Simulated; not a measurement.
**Geometry relaxation, with input and output: BH$_{2}$F$_{3}$**

System: BH$_{2}$F$_{3}$.
Method: RKS PBE0/def2-SVPD.

The input holds or restrains some coordinates. It belongs to a series of runs on one base structure; here: pulled along the bonds that form and break, towards end B.

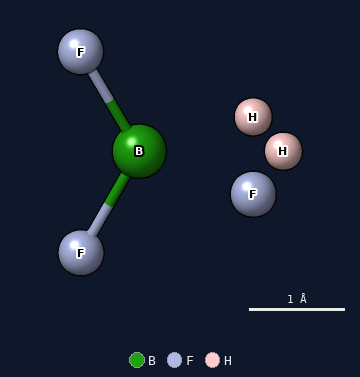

**Figure 1.** The structure as given in the input (ball-and-stick view, seen at a tilt). Bond lengths as drawn: B–F 1.30 Å.

## Input
```yaml
crystal:
  periodic: [false, false, false]
  atoms:
    - { symbol: B, position_ang: [-0.2229, -0.2075, -0.3321] }
    - { symbol: F, position_ang: [0.4348, -0.4668, 1.1921] }
    - { symbol: F, position_ang: [0.4708, -0.8762, -1.2062] }
    - { symbol: F, position_ang: [-1.5216, -0.2668, -0.2476] }
    - { symbol: H, position_ang: [0.5243, 0.6296, 0.6886] }
    - { symbol: H, position_ang: [0.3145, 1.1877, -0.0947] }
basis:
  gaussian: { orbitals: def2-SVPD }
hamiltonian:
  xc: pbe0
relax:
  f_tol: 0.15
  max_steps: 25
  restrain:
    - { distance: [0, 5], at: 1.15, k: 30.0 }
    - { distance: [4, 1], at: 0.88, k: 30.0 }
    - { distance: [0, 1], at: 2.71, k: 30.0 }
    - { distance: [4, 5], at: 1.92, k: 30.0 }
```

Launch command:
```bash
dft run input.yaml --threads 2 --pin off --max-ram 3072MiB --backend cpu --events-out ev --progress --plain --runs-dir out
```

## The program's output
```
The last accepted step is kept in [file] (removed where the run ends without a failure and the disk answers)
Engine: dft, aarch64-unknown-linux-gnu
Functional definition: PBE0
  parameter a = 0.25
  parameter kappa = 0.804
  parameter beta = 0.06672455060314922
  exchange = (1 - a)*pbe_x(kappa = kappa, mu = beta*pi^2/3) + a*exact_x
  correlation = pbe_c(beta = beta)
842 factors; their error is unknown
mean field evaluation 1: about -8843.7700 eV, gradient 4.3e1 eV
mean field evaluation 2: about -8840.3625 eV, gradient 6.4e1 eV
mean field evaluation 4: about -8846.4183 eV, gradient 2.0e0 eV
mean field evaluation 8: about -8846.4758 eV, gradient 2.1e-2 eV
mean field -8846.47577682 eV, -325.1019884415 hartree, gradient 8.8e-6 eV, S^2 0.000000; 0 other end points of the search recorded, 0 dependent functions left out
the calculation of the forces begins
reference -8846.47580923 eV, -325.1019896326 hartree; 17, 17 occupied and 88, 88 virtual orbitals, 842 factors
relax step   1: F+E_penalty+E_count = -8846.47577682 eV  Δ(F+E_penalty+E_count) = +0.000e0 eV  max|allowed force component| = 2.149e0 eV/Å  E_restraint = 32.65548585 eV  max|allowed force component, restraints' pulls added| = 2.625e1 eV/Å  Δτ_max = 0.0000 Å  (25 SCF iters, accepted)
  distance B 0 - H 5 = 1.5138 Å
  distance H 4 - F 1 = 1.2098 Å
  distance B 0 - F 1 = 1.6802 Å
  distance H 4 - H 5 = 0.9844 Å
these checks for a lower state are left out or cut short: starts, cluster_reference, orbital_swaps, neighbouring_geometries, increment
842 factors; their error is unknown
mean field evaluation 16: about -8844.9375 eV, gradient 2.1e1 eV
mean field -8846.56844502 eV, -325.1053939349 hartree, gradient 9.6e-6 eV, S^2 0.000000; 0 other end points of the search recorded, 0 dependent functions left out
the calculation of the forces begins
reference -8846.56847840 eV, -325.1053951618 hartree; 17, 17 occupied and 88, 88 virtual orbitals, 842 factors
relax step   2: F+E_penalty+E_count = -8846.56844502 eV  Δ(F+E_penalty+E_count) = -9.267e-2 eV  max|allowed force component| = 2.449e0 eV/Å  E_restraint = 15.38376732 eV  max|allowed force component, restraints' pulls added| = 1.921e1 eV/Å  Δτ_max = 0.1950 Å  (34 SCF iters, accepted)
  distance B 0 - H 5 = 1.4081 Å
  distance H 4 - F 1 = 1.0922 Å
  distance B 0 - F 1 = 1.9573 Å
  distance H 4 - H 5 = 1.3306 Å
these checks for a lower state are left out or cut short: starts, cluster_reference, orbital_swaps, neighbouring_geometries, increment
842 factors; their error is unknown
mean field -8847.16072484 eV, -325.1271598168 hartree, gradient 6.5e-6 eV, S^2 0.000000; 0 other end points of the search recorded, 0 dependent functions left out
the calculation of the forces begins
reference -8847.16075876 eV, -325.1271610633 hartree; 17, 17 occupied and 88, 88 virtual orbitals, 842 factors
relax step   3: F+E_penalty+E_count = -8847.16072484 eV  Δ(F+E_penalty+E_count) = -5.923e-1 eV  max|allowed force component| = 1.262e0 eV/Å  E_restraint = 4.92060887 eV  max|allowed force component, restraints' pulls added| = 1.143e1 eV/Å  Δτ_max = 0.1950 Å  (34 SCF iters, accepted)
  distance B 0 - H 5 = 1.2859 Å
  distance H 4 - F 1 = 0.9579 Å
  distance B 0 - F 1 = 2.2564 Å
  distance H 4 - H 5 = 1.6073 Å
these checks for a lower state are left out or cut short: starts, cluster_reference, orbital_swaps, neighbouring_geometries, increment
842 factors; their error is unknown
mean field evaluation 32: about -8846.4910 eV, gradient 1.6e1 eV
mean field -8847.19656656 eV, -325.1284769758 hartree, gradient 4.8e-6 eV, S^2 0.000000; 0 other end points of the search recorded, 0 dependent functions left out
the calculation of the forces begins
reference -8847.19660072 eV, -325.1284782313 hartree; 17, 17 occupied and 88, 88 virtual orbitals, 842 factors
relax step   4: F+E_penalty+E_count = -8847.19656656 eV  Δ(F+E_penalty+E_count) = -3.584e-2 eV  max|allowed force component| = 2.117e0 eV/Å  E_restraint = 0.18449390 eV  max|allowed force component, restraints' pulls added| = 4.043e0 eV/Å  Δτ_max = 0.1942 Å  (34 SCF iters, accepted)
  distance B 0 - H 5 = 1.1670 Å
  distance H 4 - F 1 = 0.8881 Å
  distance B 0 - F 1 = 2.6033 Å
  distance H 4 - H 5 = 1.8962 Å
these checks for a lower state are left out or cut short: starts, cluster_reference, orbital_swaps, neighbouring_geometries, increment
842 factors; their error is unknown
mean field -8847.33437214 eV, -325.1335412375 hartree, gradient 4.1e-6 eV, S^2 0.000000; 0 other end points of the search recorded, 0 dependent functions left out
the calculation of the forces begins
reference -8847.33440692 eV, -325.1335425156 hartree; 17, 17 occupied and 88, 88 virtual orbitals, 842 factors
relax step   5: F+E_penalty+E_count = -8847.33437214 eV  Δ(F+E_penalty+E_count) = -1.378e-1 eV  max|allowed force component| = 1.291e0 eV/Å  E_restraint = 0.03803210 eV  max|allowed force component, restraints' pulls added| = 1.360e0 eV/Å  Δτ_max = 0.1991 Å  (33 SCF iters, accepted)
  distance B 0 - H 5 = 1.1826 Å
  distance H 4 - F 1 = 0.9126 Å
  distance B 0 - F 1 = 2.6996 Å
  distance H 4 - H 5 = 1.9375 Å
these checks for a lower state are left out or cut short: starts, cluster_reference, orbital_swaps, neighbouring_geometries, increment
842 factors; their error is unknown
mean field -8847.43088010 eV, -325.1370878396 hartree, gradient 4.6e-6 eV, S^2 0.000000; 0 other end points of the search recorded, 0 dependent functions left out
the calculation of the forces begins
reference -8847.43091478 eV, -325.1370891141 hartree; 17, 17 occupied and 88, 88 virtual orbitals, 842 factors
relax step   6: F+E_penalty+E_count = -8847.43088010 eV  Δ(F+E_penalty+E_count) = -9.651e-2 eV  max|allowed force component| = 8.037e-1 eV/Å  E_restraint = 0.02843571 eV  max|allowed force component, restraints' pulls added| = 4.140e-1 eV/Å  Δτ_max = 0.1692 Å  (34 SCF iters, accepted)
  distance B 0 - H 5 = 1.1764 Å
  distance H 4 - F 1 = 0.9139 Å
  distance B 0 - F 1 = 2.7070 Å
  distance H 4 - H 5 = 1.9264 Å
these checks for a lower state are left out or cut short: starts, cluster_reference, orbital_swaps, neighbouring_geometries, increment
842 factors; their error is unknown
mean field -8847.44360898 eV, -325.1375556174 hartree, gradient 5.6e-6 eV, S^2 0.000000; 0 other end points of the search recorded, 0 dependent functions left out
the calculation of the forces begins
reference -8847.44364366 eV, -325.1375568920 hartree; 17, 17 occupied and 88, 88 virtual orbitals, 842 factors
relax step   7: F+E_penalty+E_count = -8847.44360898 eV  Δ(F+E_penalty+E_count) = -1.273e-2 eV  max|allowed force component| = 8.446e-1 eV/Å  E_restraint = 0.02316418 eV  max|allowed force component, restraints' pulls added| = 1.283e-1 eV/Å  Δτ_max = 0.1010 Å  (28 SCF iters, accepted)
  distance B 0 - H 5 = 1.1767 Å
  distance H 4 - F 1 = 0.9086 Å
  distance B 0 - F 1 = 2.7095 Å
  distance H 4 - H 5 = 1.9236 Å
842 factors; their error is unknown
mean field evaluation 64: about -8847.4436 eV, gradient 9.3e-6 eV
```

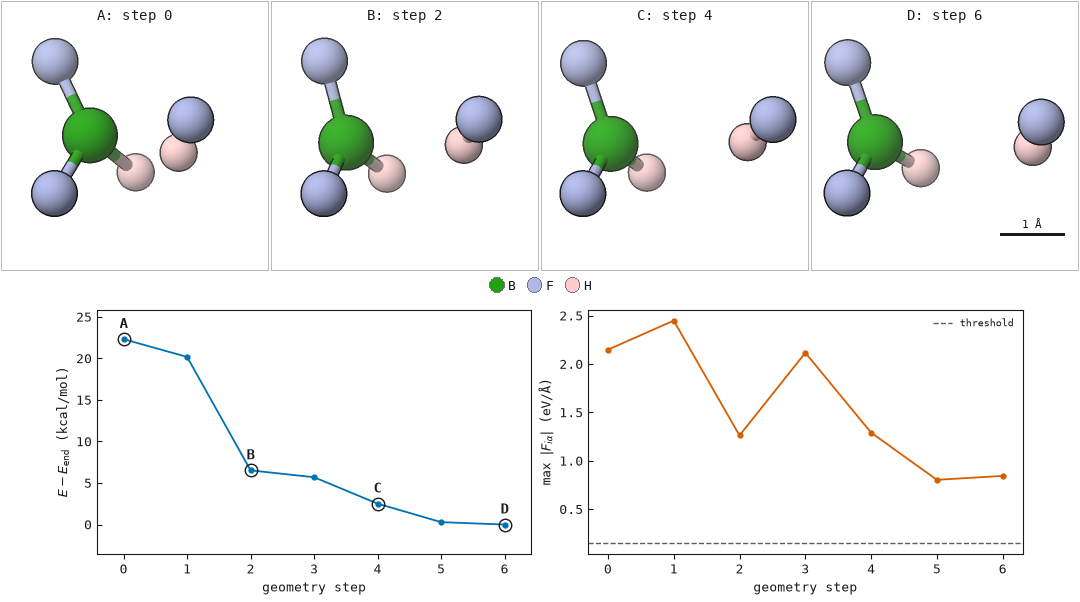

**Figure 2.** Frames of the restrained relaxation (ball-and-stick view, seen at a tilt) above the curves, on which the letters mark them (the first geometry is step 0 here and step 1 in the log).

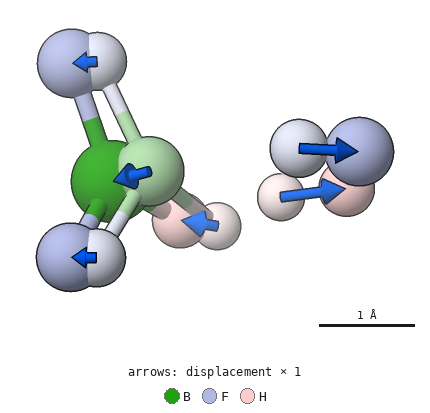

**Figure 3.** Start (faint) and end (solid) with the displacements as blue arrows, at true length (ball-and-stick view, seen at a tilt). The two geometries are laid on each other by the best rigid fit. Over 6 geometry steps the energy falls by 22.3 kcal/mol. Largest force component: 2.1 eV/Å at the start, 0.84 eV/Å at the end. The atom that moves furthest after the best rigid fit is H5 (0.73 Å). Largest moves by element: H 0.73 Å, F 0.64 Å, B 0.47 Å. Among the contacts that change: B1–H6 1.514 → 1.177 Å, F2–H5 1.210 → 0.909 Å, B1–F3 1.301 → 1.315 Å. New bonds form: B1–H6 (1.51 → 1.18 Å), F2–H5 (1.21 → 0.91 Å). Among the angles that change: F3–B1–H6 112.9° → 120.6°, F3–B1–F4 123.5° → 118.7°. (Atoms are counted from 1 in the order of the input.)

```
mean field -8847.44360898 eV, -325.1375556174 hartree, gradient 9.3e-6 eV, S^2 0.000000; 1 other end points of the search recorded, 0 dependent functions left out
the calculation of the forces begins
reference -8847.44364366 eV, -325.1375568920 hartree; 17, 17 occupied and 88, 88 virtual orbitals, 842 factors
Total energy: -8847.44364366 eV, -325.1375568920 hartree
Atom 0 at    -0.361163    -0.002553    -0.745622 Å, force    -0.287240    -0.549206    -0.245800 eV/Å
Atom 1 at     0.717956    -0.360111     1.713815 Å, force    -0.101528    -0.844582     0.325167 eV/Å
Atom 2 at     0.332487    -0.852467    -1.471470 Å, force    -0.018865     0.006385     0.019044 eV/Å
Atom 3 at    -1.633447    -0.252502    -0.523776 Å, force     0.026692    -0.007943    -0.002902 eV/Å
Atom 4 at     0.811623     0.478291     1.376378 Å, force     0.147757     0.818815    -0.213147 eV/Å
Atom 5 at     0.132444     0.989342    -0.349224 Å, force     0.233182     0.576531     0.117637 eV/Å
Dipole moment:     0.114999     0.464162    -0.055715 e Å
```

## Trajectory as extended XYZ (Å, eV, eV/Å), 7 frames, from step=1 to step=7
```
6
Properties=species:S:1:pos:R:3:forces:R:3 step=1 energy=-8846.47578
B    -0.2229   -0.2075   -0.3321    1.1479   0.6255   2.1486
F     0.4348   -0.4668    1.1921   -0.4442  -0.2345  -0.7546
F     0.4708   -0.8762   -1.2062    0.3111  -0.0627  -0.5863
F    -1.5216   -0.2668   -0.2476   -0.5314   0.2163  -0.1366
H     0.5243    0.6296    0.6886   -0.0266   0.2404  -0.2060
H     0.3145    1.1877   -0.0947   -0.4568  -0.7851  -0.4650
6
Properties=species:S:1:pos:R:3:forces:R:3 step=2 energy=-8846.56845
B    -0.2438   -0.1022   -0.4413    0.5868   1.7499   0.2046
F     0.5018   -0.4672    1.3313    0.0615   2.4490  -1.4034
F     0.4707   -0.8757   -1.2169    0.0395  -0.1326  -0.1648
F    -1.5289   -0.2641   -0.2546   -0.1641  -0.0630  -0.0498
H     0.5565    0.5038    0.8340    0.0836  -2.0174   1.4415
H     0.2436    1.2053   -0.2525   -0.6074  -1.9859  -0.0281
6
Properties=species:S:1:pos:R:3:forces:R:3 step=3 energy=-8847.16072
B    -0.2836    0.0112   -0.5948    0.1985   0.4677   0.1362
F     0.5651   -0.4419    1.4463    0.1006   1.0151  -0.4249
F     0.4695   -0.8799   -1.2166   -0.4254   0.3979  -0.0435
F    -1.5301   -0.2684   -0.2543    0.3666   0.1463  -0.4231
H     0.5932    0.3938    0.9790    0.2949  -0.7649   1.0903
H     0.1858    1.1850   -0.3595   -0.5351  -1.2623  -0.3350
6
Properties=species:S:1:pos:R:3:forces:R:3 step=4 energy=-8847.19657
B    -0.3363    0.0926   -0.7551   -0.0510  -1.7107   1.0037
F     0.6402   -0.4382    1.5991    0.0047  -2.0040   1.2715
F     0.4446   -0.8576   -1.2302   -0.2471   0.2787  -0.5442
F    -1.5179   -0.2582   -0.2862   -0.1357   0.2425  -0.5964
H     0.6561    0.3282    1.1506    0.2079   2.1169  -0.9006
H     0.1133    1.1333   -0.4781    0.2212   1.0767  -0.2340
6
Properties=species:S:1:pos:R:3:forces:R:3 step=5 energy=-8847.33437
B    -0.3172    0.0431   -0.6830   -0.9907  -1.2910  -1.2483
F     0.7363   -0.3857    1.7653   -0.0146  -0.5495   0.3169
F     0.3775   -0.8544   -1.3754   -0.1439   0.5092   0.5172
F    -1.5877   -0.2543   -0.4296    0.6763   0.2524   0.1204
H     0.6783    0.3264    1.1975    0.1472   0.7257  -0.1532
H     0.1127    1.1248   -0.4747    0.3257   0.3532   0.4470
6
Properties=species:S:1:pos:R:3:forces:R:3 step=6 energy=-8847.43088
B    -0.3450    0.0150   -0.7230   -0.5122  -0.8037  -0.5479
F     0.7219   -0.3802    1.7333   -0.0591  -0.5117   0.2023
F     0.3518   -0.8536   -1.4293   -0.0401   0.1347   0.1604
F    -1.6137   -0.2535   -0.4835    0.1987   0.0594   0.0449
H     0.7618    0.4264    1.3055    0.1169   0.5641  -0.1155
H     0.1230    1.0459   -0.4030    0.2958   0.5572   0.2558
6
Properties=species:S:1:pos:R:3:forces:R:3 step=7 energy=-8847.44361
B    -0.3612   -0.0026   -0.7456   -0.2872  -0.5492  -0.2458
F     0.7180   -0.3601    1.7138   -0.1015  -0.8446   0.3252
F     0.3325   -0.8525   -1.4715   -0.0189   0.0064   0.0190
F    -1.6334   -0.2525   -0.5238    0.0267  -0.0079  -0.0029
H     0.8116    0.4783    1.3764    0.1478   0.8188  -0.2131
H     0.1324    0.9893   -0.3492    0.2332   0.5765   0.1176
```

## Summary

- outcome: converged under the restraints of the input
- total energy: −8847.4436 eV
- mean-field energy: −8847.4436 eV
- largest force (length of the vector) at the end, held atoms and coordinates included: 0.911 eV/Å
- hardware: 2 threads of Arm Neoverse V1, 24 GiB of memory available, shared host
- wall time: 11 s (CPU time 21 s)
- peak memory: 0.17 GiB
